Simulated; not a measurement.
# 1T-SnI2 monolayer in a perpendicular field

What dipole does a perpendicular field induce in the 1T-SnI2 monolayer, and does the gap follow? A positive field points along +c.

Program: an electronic-structure code. Level of theory: plane-wave DFT, PBE-D3(BJ), built-in PAW. Results are calculated unless marked as measured.

### 1. Set-up

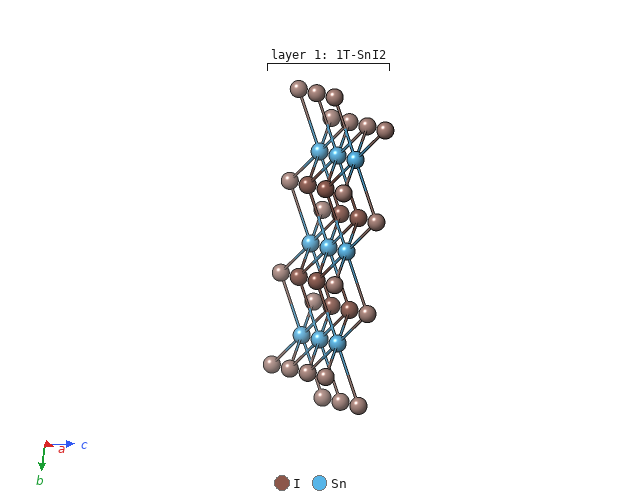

Start, viewed from the side, with the c axis across the page; iodine brown, tin blue. 2×2×1 cells are drawn. Some periodic images of atoms are drawn too.

The cell holds 3 atoms: 2 I and 1 Sn. Its edges and angles: a = 4.590 Å, b = 4.590 Å, c = 34.589 Å, α = 90.0°, β = 90.0°, γ = 120.0°. Vacuum lies along c.

### 2. Relaxation

The starting cell is a guess, so the in-plane lattice and the atoms are relaxed first, with the slab cut off from its images along the normal.

input.yaml

```yaml
crystal:
  lattice:
    - [4.59, 0.0, 0.0]
    - [-2.295, 3.9750566034, 0.0]
    - [0.0, 0.0, 34.5888543835]
  atoms:
    - { symbol: I, position: [0.6666666667, 0.3333333333, 0.4741411733] }
    - { symbol: Sn, position: [0.0, 0.0, 0.5] }
    - { symbol: I, position: [0.3333333333, 0.6666666667, 0.5258588267] }
  periodic: [true, true, false]
kpoints:
  mp_grid: { grid: [12, 12, 1] }
hamiltonian:
  xc: pbe
  dispersion: d3bj
scf:
  occupations: { method: fermi_dirac, width: 0.05 }
  convergence: { dr2_threshold: 1.0e-09 }
relax:
  f_tol: 0.004
  max_steps: 90
  cell: {}
output:
  write_potential: true
  write_density: true
  volumetric_format: npy
```

The run is started by

```sh
> dft run input.yaml --threads 2 --pin off --max-ram 3072MiB --backend cpu --events-out ev --progress --plain --runs-dir out
```

Numbers of over 12 decimals in the logs are rounded to 6 here.

Output:

```text
Warning: relax.cell: scf.convergence.dr2_threshold = 1e-9 eV is looser than the 2.15862920333e-10 eV advised for a relaxation that steers and ends on the stress (1e-10 eV for each atom of the cell: 3, times the square of relax.cell.stress_2d_tol = 0.05 N/m over 11.8 Å (the atoms' height at the walk's start and 5 Å past either face), 4.241e-2 GPa, over a crystal's default 0.05). What an SCF threshold leaves in a stress goes as its square root, and in the free energy as the threshold itself, and one threshold admits the most on a small cell: [figures from the program's tests cut] Set scf.convergence.dr2_threshold to 2.15862920333e-10 eV or tighter. [rest of the remark cut]
Engine: dft, aarch64-unknown-linux-gnu
Pseudopotentials: kind: paw
Pseudopotential: I, paw, valence charge 17, recommended cutoff 420 eV (normal), I.paw
Pseudopotential: Sn, paw, valence charge 14, recommended cutoff 420 eV (normal), Sn.paw
Functional definition: PBE
  parameter kappa = 0.804
  parameter beta = 0.066725
  exchange = pbe_x(kappa = kappa, mu = beta*pi^2/3)
  correlation = pbe_c(beta = beta)
Crystal: 3 atoms, lattice volume = 631.091 Å³
Basis set: ecut = 420 eV, 12433 PW (Γ), exchange–correlation on 64×64×480 points (8 copies of the dense FFT grid, shifted against one another)
Bands: 29, of which v1, the nominal top of the filled ones, is band 24 counted from 1 (23 counted from 0)
Symmetry: 12 space group operations
Space group: P-3m1 (ITA 164), of the structure as read, at distance tolerance 8.6e-5 Å
k-points: 19 of 144
Non-local potential: I, projectors of the file, l = 0: 2, l = 1: 2, l = 2: 2, l = 3: 2
Non-local potential: Sn, projectors of the file, l = 0: 2, l = 1: 2, l = 2: 2, l = 3: 2
PAW form: soft (Blöchl's): semilocal exchange-correlation on the pseudo side does not see the compensation charge
PAW one-centre angular grid: I, 590 points (default); XC on 64 Gauss nodes
PAW one-centre angular grid: Sn, 590 points (default); XC on 64 Gauss nodes
Initial density: superposition of atomic densities (neutral atoms: chi_scale 0, normalization atom), corrected by the library's trained network
Initial wavefunctions: pseudopotential atomic-orbital guess
Functional: x = pbe(κ = 0.804, μ = 0.219515), c = pbe(β = 0.066725)
SCF iter   1: F=—  HF=-21048.634666 eV  |F-HF|=—  |Δ(HF+E_count)|=         —  Δρ=1.11e-3  dr2=6.37e-3  ethr=1.77e-3  ⟨swp⟩=16.3  Hψ=4224  notcnv=0
preconditioner: auto → Resta (q_TF=auto, 1.776 Å⁻¹)  ε∞=1.4  [insulator: Δε(μ)=0.953 eV  Ē_g=8.827 eV  σ=0.050 eV  W_gap=1.00  n_scr=72 (ndim 8)  ℏωp=5.9 eV  f_vac=0.828  D(μ)=0.00/eV (n_scr^D=0)  ε∞_Penn≈1.4  vacuum switching on, ρ_ref=5.7e-3 e/Å³]
SCF iter   2: F=—  HF=-21048.636029 eV  |F-HF|=—  |Δ(HF+E_count)|=   1.36e-3  Δρ=6.16e-4  dr2=1.41e-3  ethr=1.33e-5  ⟨swp⟩=4.0  Hψ=1628  notcnv=0  defer=5
SCF iter   3: F=—  HF=-21048.637645 eV  |F-HF|=—  |Δ(HF+E_count)|=   1.62e-3  Δρ=1.33e-4  dr2=9.67e-5  ethr=2.95e-6  ⟨swp⟩=4.8  Hψ=1333  notcnv=0  defer=5
SCF iter   4: F=—  HF=-21048.637739 eV  |F-HF|=—  |Δ(HF+E_count)|=   9.35e-5  Δρ=3.40e-5  dr2=4.77e-6  ethr=2.01e-7  ⟨swp⟩=4.4  Hψ=1602  notcnv=0  defer=5
SCF iter   5: F=—  HF=-21048.637809 eV  |F-HF|=—  |Δ(HF+E_count)|=   7.01e-5  Δρ=9.69e-6  dr2=7.18e-7  ethr=9.94e-9  ⟨swp⟩=2.9  Hψ=1065  notcnv=0  defer=5
SCF iter   6: F=—  HF=-21048.637809 eV  |F-HF|=—  |Δ(HF+E_count)|=   3.37e-7  Δρ=3.24e-6  dr2=9.55e-8  ethr=1.50e-9  ⟨swp⟩=3.1  Hψ=1173  notcnv=0  defer=5
SCF iter   7: F=—  HF=-21048.637809 eV  |F-HF|=—  |Δ(HF+E_count)|=   8.48e-9  Δρ=5.22e-7  dr2=1.70e-9  ethr=1.99e-10  ⟨swp⟩=2.9  Hψ=1154  notcnv=0  defer=5
SCF iter   8: F=-21048.637809 eV  HF=-21048.637809 eV  |F-HF|=1.43e-9  |Δ(HF+E_count)|=   1.91e-8  Δρ=1.81e-7  dr2=2.82e-10  ethr=2.08e-12  ⟨swp⟩=13.2  Hψ=4214  notcnv=0
SCF 1 converged in 8 iterations: F = -21048.637809 eV  dr2 = 2.82e-10
  greatest PAW one-centre occupation: 0.999 electrons in one spin orbital (limit 2), on the I atom at site 2 (counted from 0), in its partial waves of l = 2
relax step   1: F+E_penalty+E_count = -21048.63780913 eV  Δ(F+E_penalty+E_count) = +0.000e0 eV  max|allowed force component| = 4.184e0 eV/Å  Δτ_max = 0.0000 Å  P = +16.012 N/m  Ω = 631.091 Å³  fix = [c, alpha, beta]  reactions: c +0.000 N/m  (8 SCF iters, accepted)
Crystal: 3 atoms, lattice volume = 645.654 Å³
Basis set: ecut = 420 eV, 12673 PW (Γ), exchange–correlation on 64×64×480 points (8 copies of the dense FFT grid, shifted against one another)
Initial density: handed on by an earlier stage of this run
Initial wavefunctions: those handed on with the density
iter 1 solved again at ethr=7.85e-5 eV; its pass at ethr=3.10e-3 eV (dr2=3.77e-2 eV) is discarded
SCF iter   1: F=—  HF=-21050.355857 eV  |F-HF|=—  |Δ(HF+E_count)|=         —  Δρ=1.56e-3  dr2=3.80e-2  ethr=7.85e-5  ⟨swp⟩=3.3  Hψ=4362  notcnv=0
preconditioner: auto → Resta (q_TF=auto, 1.769 Å⁻¹)  ε∞=1.4  [insulator: Δε(μ)=1.223 eV  Ē_g=9.573 eV  σ=0.050 eV  W_gap=1.00  n_scr=72 (ndim 8)  ℏωp=6.2 eV  f_vac=0.821  D(μ)=0.00/eV (n_scr^D=0)  ε∞_Penn≈1.4  vacuum switching on, ρ_ref=6.6e-3 e/Å³]
SCF iter   2: F=—  HF=-21050.345559 eV  |F-HF|=—  |Δ(HF+E_count)|=   1.03e-2  Δρ=7.02e-4  dr2=2.15e-3  ethr=7.85e-5  ⟨swp⟩=3.7  Hψ=1026  notcnv=0
SCF iter   3: F=—  HF=-21050.345276 eV  |F-HF|=—  |Δ(HF+E_count)|=   2.83e-4  Δρ=2.99e-4  dr2=3.89e-4  ethr=4.47e-6  ⟨swp⟩=3.2  Hψ=1149  notcnv=0
SCF iter   4: F=—  HF=-21050.345392 eV  |F-HF|=—  |Δ(HF+E_count)|=   1.15e-4  Δρ=6.87e-5  dr2=1.62e-5  ethr=8.10e-7  ⟨swp⟩=2.4  Hψ=1006  notcnv=0
SCF iter   5: F=—  HF=-21050.345407 eV  |F-HF|=—  |Δ(HF+E_count)|=   1.57e-5  Δρ=1.80e-5  dr2=2.36e-6  ethr=3.38e-8  ⟨swp⟩=3.7  Hψ=1343  notcnv=0
SCF iter   6: F=—  HF=-21050.345475 eV  |F-HF|=—  |Δ(HF+E_count)|=   6.72e-5  Δρ=3.20e-6  dr2=4.38e-8  ethr=4.91e-9  ⟨swp⟩=3.4  Hψ=1136  notcnv=0
SCF iter   7: F=—  HF=-21050.345475 eV  |F-HF|=—  |Δ(HF+E_count)|=   4.36e-8  Δρ=1.39e-6  dr2=7.32e-9  ethr=9.12e-11  ⟨swp⟩=3.0  Hψ=1163  notcnv=0
SCF iter   8: F=-21050.345475 eV  HF=-21050.345475 eV  |F-HF|=1.48e-9  |Δ(HF+E_count)|=   4.91e-9  Δρ=1.91e-7  dr2=2.28e-10  ethr=2.08e-12  ⟨swp⟩=9.9  Hψ=4377  notcnv=0
SCF 2 converged in 8 iterations: F = -21050.345475 eV  dr2 = 2.28e-10
relax step   2: F+E_penalty+E_count = -21050.34547463 eV  Δ(F+E_penalty+E_count) = -1.708e0 eV  max|allowed force component| = 2.885e0 eV/Å  Δτ_max = 0.1962 Å  P = +9.052 N/m  Ω = 645.654 Å³  energy of the carried Pulay correction = -5.927e-4 eV  fix = [c, alpha, beta]  reactions: c +0.000 N/m  (8 SCF iters, accepted)
Crystal: 3 atoms, lattice volume = 653.522 Å³
[...]
SCF 3 converged in 7 iterations: F = -21051.360450 eV  dr2 = 7.96e-10
relax step   3: F+E_penalty+E_count = -21051.36045040 eV  Δ(F+E_penalty+E_count) = -1.015e0 eV  max|allowed force component| = 1.854e0 eV/Å  Δτ_max = 0.1949 Å  P = +4.666 N/m  Ω = 653.522 Å³  energy of the carried Pulay correction = -9.073e-4 eV  fix = [c, alpha, beta]  reactions: c +0.000 N/m  (7 SCF iters, accepted)
[... from here on, the SCF cycles and remarks between the steps are left out ...]
relax step   4: F+E_penalty+E_count = -21051.93465696 eV  Δ(F+E_penalty+E_count) = -5.742e-1 eV  max|allowed force component| = 9.989e-1 eV/Å  Δτ_max = 0.1949 Å  P = +1.744 N/m  Ω = 657.383 Å³  energy of the carried Pulay correction = -1.060e-3 eV  fix = [c, alpha, beta]  reactions: c +0.000 N/m  (8 SCF iters, accepted)
relax step   5: F+E_penalty+E_count = -21052.18286105 eV  Δ(F+E_penalty+E_count) = -2.482e-1 eV  max|allowed force component| = 3.209e-1 eV/Å  Δτ_max = 0.1948 Å  P = -0.051 N/m  Ω = 652.663 Å³  energy of the carried Pulay correction = -8.731e-4 eV  fix = [c, alpha, beta]  reactions: c -0.000 N/m  (8 SCF iters, accepted)
relax step   6: F+E_penalty+E_count = -21052.23647574 eV  Δ(F+E_penalty+E_count) = -5.361e-2 eV  max|allowed force component| = 1.399e-2 eV/Å  Δτ_max = 0.1366 Å  P = -0.596 N/m  Ω = 634.415 Å³  energy of the carried Pulay correction = -1.365e-4 eV  fix = [c, alpha, beta]  reactions: c -0.000 N/m  (8 SCF iters, accepted)
relax step   7: F+E_penalty+E_count = -21052.24733298 eV  Δ(F+E_penalty+E_count) = -1.086e-2 eV  max|allowed force component| = 7.003e-2 eV/Å  Δτ_max = 0.0438 Å  P = -0.522 N/m  Ω = 620.623 Å³  energy of the carried Pulay correction = +4.346e-4 eV  fix = [c, alpha, beta]  reactions: c -0.000 N/m  (7 SCF iters, accepted)
relax step   8: F+E_penalty+E_count = -21052.25576392 eV  Δ(F+E_penalty+E_count) = -8.431e-3 eV  max|allowed force component| = 5.230e-2 eV/Å  Δτ_max = 0.0029 Å  P = +0.006 N/m  Ω = 604.493 Å³  energy of the carried Pulay correction = +1.119e-3 eV  fix = [c, alpha, beta]  reactions: c +0.000 N/m  (8 SCF iters, accepted)
relax step   9: F+E_penalty+E_count = -21052.25726594 eV  Δ(F+E_penalty+E_count) = -1.502e-3 eV  max|allowed force component| = 1.039e-3 eV/Å  Δτ_max = 0.0232 Å  P = -0.041 N/m  Ω = 600.316 Å³  energy of the carried Pulay correction = +1.299e-3 eV  fix = [c, alpha, beta]  reactions: c -0.000 N/m  (8 SCF iters, accepted)
relax step  10: F+E_penalty+E_count = -21052.25744139 eV  Δ(F+E_penalty+E_count) = -1.755e-4 eV  max|allowed force component| = 2.609e-4 eV/Å  Δτ_max = 0.0043 Å  P = +0.003 N/m  Ω = 598.011 Å³  energy of the carried Pulay correction = +1.398e-3 eV  fix = [c, alpha, beta]  reactions: c +0.000 N/m  (6 SCF iters, accepted)
Basis set: ecut = 420 eV, 11701 PW (Γ), exchange–correlation on 60×60×480 points (8 copies of the dense FFT grid, shifted against one another)
Initial wavefunctions: pseudopotential atomic-orbital guess (no wavefunctions were taken with the density)
iter 1 solved again at ethr=4.61e-6 eV; its pass at ethr=3.10e-3 eV (dr2=2.21e-3 eV) is discarded
SCF iter   1: F=—  HF=-21052.256659 eV  |F-HF|=—  |Δ(HF+E_count)|=         —  Δρ=1.77e-5  dr2=3.20e-7  ethr=4.61e-6  ⟨swp⟩=4.4  Hψ=5532  notcnv=0
eigensolver tolerance schedule: the retry pair's looser diagonalisation over-reported the residual by 6907.81 of it (diagonalisation noise at an unbounded share of the residual, at the tolerance the schedule requests for it); recorded, not acted on — ethr = c·dr2/N_el stays at c = 1.0e-1
preconditioner: auto → Resta (q_TF=auto, 1.792 Å⁻¹)  ε∞=1.5  [insulator: Δε(μ)=2.111 eV  Ē_g=8.818 eV  σ=0.050 eV  W_gap=1.00  n_scr=72 (ndim 8)  ℏωp=6.4 eV  f_vac=0.779  D(μ)=0.00/eV (n_scr^D=0)  ε∞_Penn≈1.5  vacuum switching on, ρ_ref=5.6e-3 e/Å³]
SCF iter   2: F=—  HF=-21052.256724 eV  |F-HF|=—  |Δ(HF+E_count)|=   6.56e-5  Δρ=8.85e-6  dr2=9.31e-8  ethr=6.67e-10  ⟨swp⟩=4.5  Hψ=1496  notcnv=0
SCF iter   3: F=—  HF=-21052.256725 eV  |F-HF|=—  |Δ(HF+E_count)|=   1.39e-7  Δρ=2.48e-6  dr2=1.04e-8  ethr=1.94e-10  ⟨swp⟩=2.9  Hψ=1095  notcnv=0
SCF iter   4: F=—  HF=-21052.256725 eV  |F-HF|=—  |Δ(HF+E_count)|=   1.36e-8  Δρ=5.27e-7  dr2=6.20e-9  ethr=2.16e-11  ⟨swp⟩=2.7  Hψ=935  notcnv=0
SCF iter   5: F=-21052.256725 eV  HF=-21052.256725 eV  |F-HF|=3.31e-10  |Δ(HF+E_count)|=  7.64e-10  Δρ=1.90e-7  dr2=1.28e-10  ethr=2.08e-12  ⟨swp⟩=15.2  Hψ=4490  notcnv=0
SCF 11 converged in 5 iterations: F = -21052.256725 eV  dr2 = 1.28e-10
relax step  11: F+E_penalty+E_count = -21052.25672453 eV  Δ(F+E_penalty+E_count) = +7.169e-4 eV  max|allowed force component| = 3.722e-4 eV/Å  Δτ_max = 0.0000 Å  P = -0.009 N/m  Ω = 598.011 Å³  fix = [c, alpha, beta]  reactions: c -0.000 N/m  stress off target by 9.20e-3 N/m on what of the cell is left free  SCF on the basis re-selected at this cell (its energy is not comparable with the rows above)  (5 SCF iters)
basis re-selected at this cell: Δ(F+E_penalty+E_count) = +7.169e-4 eV, ΔP = -0.012 N/m vs the last step (what re-selecting the basis moved, of the pressure what is left beyond the Pulay correction that the steps carried, after the strain that the cell walked since its last selection, with what the two solves' SCF thresholds leave and, on support functions, any second-order correction that the steps lacked; it is no measure of the basis error at this ecutwfc). The dense FFT grid was sized anew with the basis: this SCF ran on 30×30×240 points, the steps before it on 32×32×240, so part of this shift can come from that change (see relax.cell in the input reference). [rest of the remark cut]
SCF converged after 5 iterations
Free energy (F): -21052.256725 eV
Harris-Foulkes:  -21052.256725 eV  (|F-HF|=3.31e-10)
Internal energy: -21052.256725 eV  (E = F + TS)
E sigma→0 (E₀):  -21052.256725 eV
Fermi energy:    -4.724164 eV
--- Per-component energies (eV) ---
  E_band       = -1452.724593
  E_kinetic    = 561.018877
  E_local      = -86329.544708  (includes V_loc(G=0)·N_el)
  E_nonlocal   = -215.209048
  E_hartree    = 43031.387897
  E_xc         = -638.922679
  E_vxc        = -352.766769  (∫ρ·V_xc dr)
  E_paw        = -13763.100288  (= ΣΔE_a)
  E_vpaw       = -1178.997915  (= ΣTr[D̂ρ^β])
  E_aug_tail   = -0.000039  (compensation charges beyond the density's cutoff)
  E_ewald      = 36302.764194
  E_disp       = -0.650930  (pairwise vdW)
  E_smearing   = -0.000000  (= −TS)
  E_closure    = -0.000000  (closes the sum)
  Σ components = -21052.256725   (vs F -21052.256725, Δ=0.00e0)
--- Forces (eV/Å), atoms counted from 1 ---
  atom   1  I     -0.00000000     0.00000000    -0.00037220
  atom   2  Sn     0.00000000     0.00000000     0.00000000
  atom   3  I     -0.00000000    -0.00000000     0.00037220
  max |Σ_I F_I| component: 9.25e-18 eV/Å
--- 2D stress c σ (N/m, compression-positive) ---
       -0.009197       0.000000      -0.000000
        0.000000      -0.009197       0.000000
       -0.000000       0.000000      -0.000000
  P = ½ c Tr σ = -0.0092 N/m
--- Band table (eV; the first three rows and the last of 19) ---
  k-point 0: bands = [... 20 lower, -7.0464, -6.8671, -6.8671, -6.2161, -3.7505, -2.9142, -2.9142, -0.5731, ... 1 higher]
  k-point 1: bands = [... 20 lower, -7.1645, -7.0453, -6.8364, -6.0118, -3.5249, -2.9586, -2.8444, -0.4496, ... 1 higher]
  k-point 2: bands = [... 20 lower, -7.3863, -7.3414, -6.8411, -5.8615, -3.2881, -2.7277, -2.6776, -0.3333, ... 1 higher]
  k-point 18: bands = [... 20 lower, -8.6288, -7.3411, -7.3411, -6.0770, -2.4742, -2.4742, -1.8237, 0.9777, ... 1 higher]
--- Relaxed structure (10 steps of the walk, 10 accepted, 1 SCFs on fresh bases) ---
  F+E_penalty+E_count = -21052.25672453 eV   max|allowed force component| = 3.722e-4 eV/Å   (the final SCF, on the basis selected at the relaxed cell)
  cell:  # Å, volume = 598.0110 Å³
    - [4.468082, 0, 0]
    - [-2.234041, 3.869473, 0]
    - [0, 0, 34.5888543835]
  atoms:
    - { symbol: I, position: [0.666667, 0.333333, 0.445647] }
    - { symbol: Sn, position: [0, 0, 0.500000] }
    - { symbol: I, position: [0.333333, 0.666667, 0.554353] }
```

The job ended after 2 min (2 threads of Arm Neoverse V1, shared host; peak memory 0.91 GiB; 3.9 min of CPU time).

Step by step:

| step | energy less that of the first step (eV) | largest force component (eV/Å) | volume (Å³) |
| --- | --- | --- | --- |
| 1 | 0.0000 | 4.1844 | 631.09 |
| 2 | -1.7077 | 2.8854 | 645.65 |
| 3 | -2.7226 | 1.8543 | 653.52 |
| 4 | -3.2968 | 0.9989 | 657.38 |
| 5 | -3.5451 | 0.3209 | 652.66 |
| 6 | -3.5987 | 0.0140 | 634.42 |
| 7 | -3.6095 | 0.0700 | 620.62 |
| 8 | -3.6180 | 0.0523 | 604.49 |
| 9 | -3.6195 | 0.0010 | 600.32 |
| 10 | -3.6196 | 0.0003 | 598.01 |
| 11* | -3.6189 | 0.0004 | 598.01 |

Relaxation steps marked * repeat the geometry before them on a plane-wave basis chosen anew for their cell, so energy and pressure can jump there.

Forces are held to the 12 operations that the run works with; a distortion that breaks them can't arise in this run.

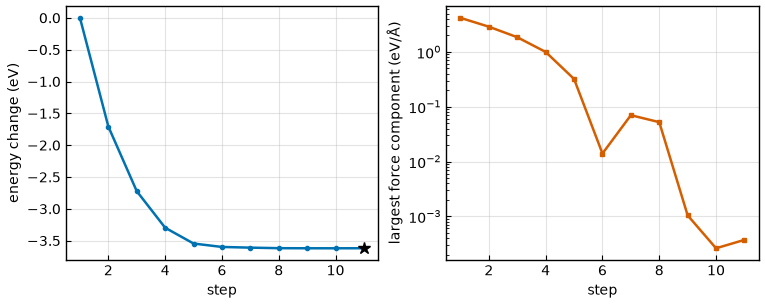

Energy and largest force along the relaxation. Stars mark steps on a basis chosen anew.

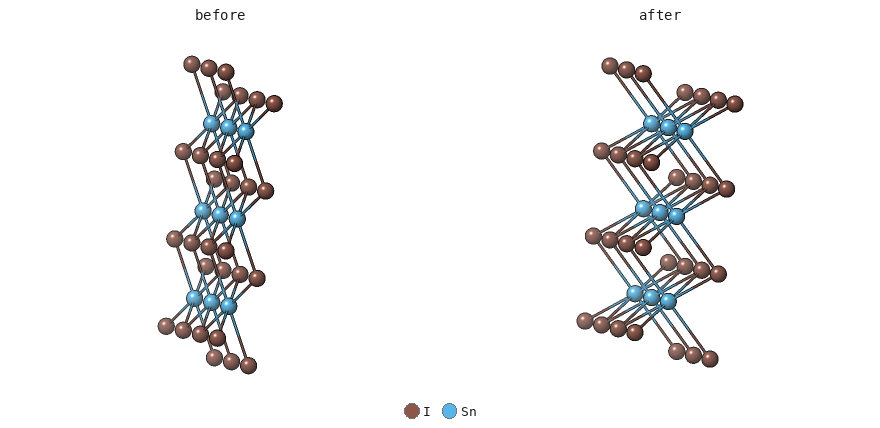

The structure before and after the relaxation, drawn at the same scale.

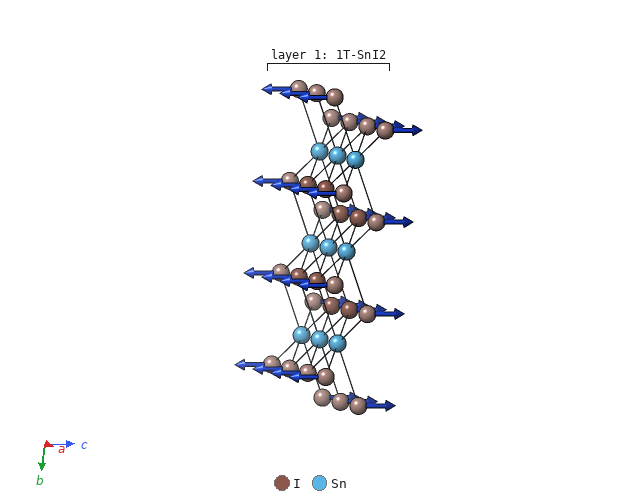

Displacements in the relaxation, exaggerated, measured against the changing cell; the longest in the cell stands for 0.99 Å. 2×2×1 cells are drawn. Some periodic images of atoms are drawn too.

| cell as run | before | after | change |
| --- | --- | --- | --- |
| a (Å) | 4.590 | 4.468 | -2.7 % |
| b (Å) | 4.590 | 4.468 | -2.7 % |

The atoms that moved most (Å, along periodic axes as changes of fractional coordinates times the final cell, across vacuum about the mean position):

| atom | dx | dy | dz | length |
| --- | --- | --- | --- | --- |
| I3 | 0.000 | 0.000 | 0.986 | 0.986 |
| I1 | 0.000 | 0.000 | -0.986 | 0.986 |

Final coordinates:

```cif
data_structure
_symmetry_space_group_name_H-M 'P 1'
_symmetry_Int_Tables_number 1
_cell_length_a 4.4681
_cell_length_b 4.4681
_cell_length_c 34.5889
_cell_angle_alpha 90.000
_cell_angle_beta 90.000
_cell_angle_gamma 120.000
_cell_volume 598.01
loop_
_atom_site_label
_atom_site_type_symbol
_atom_site_fract_x
_atom_site_fract_y
_atom_site_fract_z
_atom_site_occupancy
I1 I 0.66667 0.33333 0.44565 1
Sn2 Sn 0.00000 0.00000 0.50000 1
I3 I 0.33333 0.66667 0.55435 1
```

This step gave:

```yaml
gap_on_the_k_mesh: 2.111 eV
```

The lattice constant a goes from 4.590 to 4.468 Å.

(Part 1 of 2 ends here.)

[Logs are printed without paths, hosts, clocks, repeated set-up lines and the standing remarks that a program may print on its own settings, such as how far it seeks lower states.]

[Hosts, paths, dates, database ids (printed as entryN), source tags and the programs' standing remarks are cut or masked in the printed files.]

[Maps of the electrostatic potential energy from the program leave out the sawtooth potential of an applied field or a dipole correction, so their vacuum need not be flat; planar profiles and work functions include it.]
